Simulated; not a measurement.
**ClHOSeSi (SMILES O=[Si](Cl)[SeH]): density, localisation and related maps**

Input

```
crystal:
  periodic: [false, false, false]
  atoms:
    - {symbol: Cl, position_ang: [-1.679058, 3.742122, 0.083799]}
    - {symbol: O, position_ang: [-3.303018, 1.005352, 0.351229]}
    - {symbol: Se, position_ang: [-0.080940, 0.819874, -0.706738]}
    - {symbol: Si, position_ang: [-1.997032, 1.724285, -0.002992]}
    - {symbol: H, position_ang: [-0.671249, -0.528781, -0.642797]}
basis:
  gaussian:
    orbitals: def2-TZVPD
hamiltonian:
  xc: pbe0
output:
  forces: true
  orbitals: {seedname: orbitals}
```

Run with:

```sh
dft run input.yaml --threads 2 --pin off --max-ram 4350MiB --events-out events.jsonl --progress --plain --runs-dir runs
```

Geometry: r2SCAN-D4/def2-SVP.

These are results of an electronic-structure code, isolated molecule in a Gaussian basis; Kohn-Sham density functional theory, functional PBE0, not measurements.

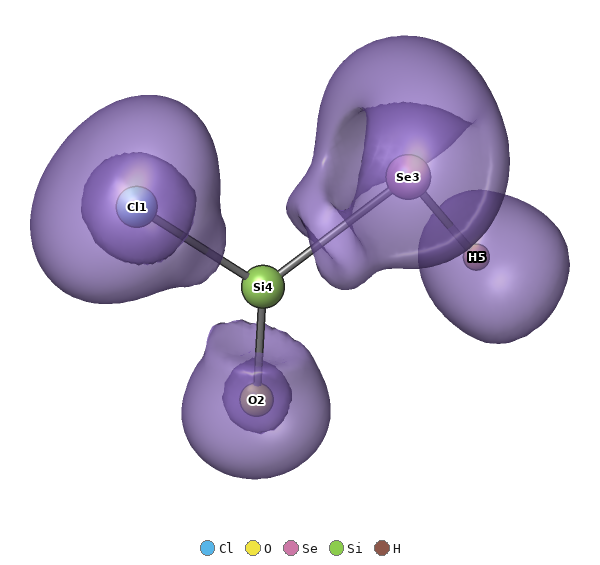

Figure 1. Isosurface of the ELF at 0.75 (purple), seen at a tilt. Only the valence region is drawn (cores and ρ < 0.01 e/Å³ removed).

**Where are the electrons localised?**

The ELF exceeds this value in one region around a hydrogen nucleus, one region on Cl in which the atom's valence shell and bonds are merged, one region on Se in which the atom's valence shell and bonds are merged and one region wrapped around O (its lone pairs, merged into a ring or cap). Profiles from the grid: Si–O (1.53 Å): the ELF peaks at about 0.80 between the atoms, as expected for a short, strongly polar bond. Si–Cl (2.04 Å): the ELF peaks at about 0.85 between the atoms, as expected for a polar covalent bond.

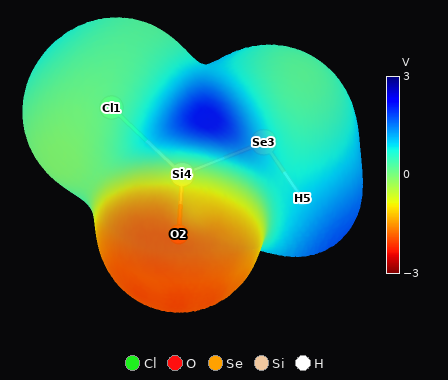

Figure 2. The electrostatic potential painted on the density surface at 0.002 e/bohr³, seen at a tilt; the colour scale runs from red (negative) to blue (positive).

**Which sites attract a positive test charge, and which a negative one?**

A positive charge is drawn to the negative regions and a negative charge to the positive ones. The most negative region (about −2.0 V) lies over O2, the most positive (about +2.3 V) over Si4. Cl1 shows a σ-hole: about +0.8 V at the tip opposite its bond, against about +0.2 V on its flanks. O2 is a likely acceptor of a hydrogen bond.

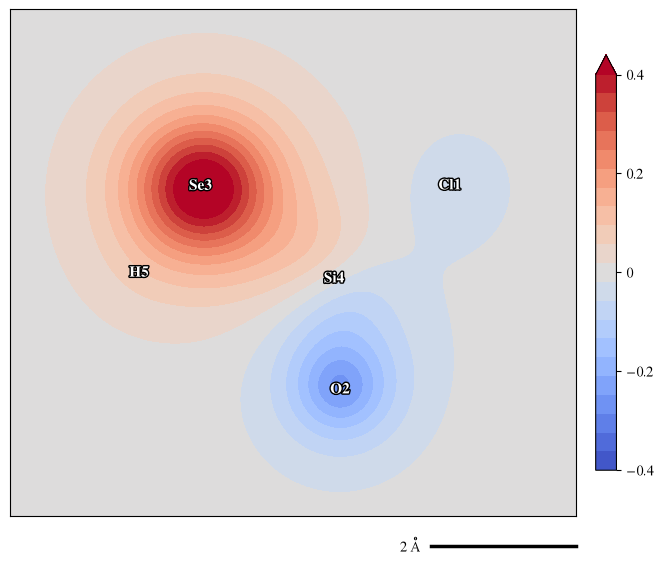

Figure 3. The HOMO on a plane 0.8 Å above the molecular plane (values in Å⁻³ᐟ²; the overall sign is arbitrary).

**Describe this orbital and give its energy.**

Its weight (Hirshfeld) is mainly on Se3 (about 65 %) and O2 (about 20 %); it changes sign across the molecular plane (π type); π-bonding across O2–Si4. Its energy is −8.35 eV.

The run behind this (5 atoms in its input) took 7.8 s (wall time) on 2 threads of Arm Neoverse V1. The host was shared, and the program was a development build.
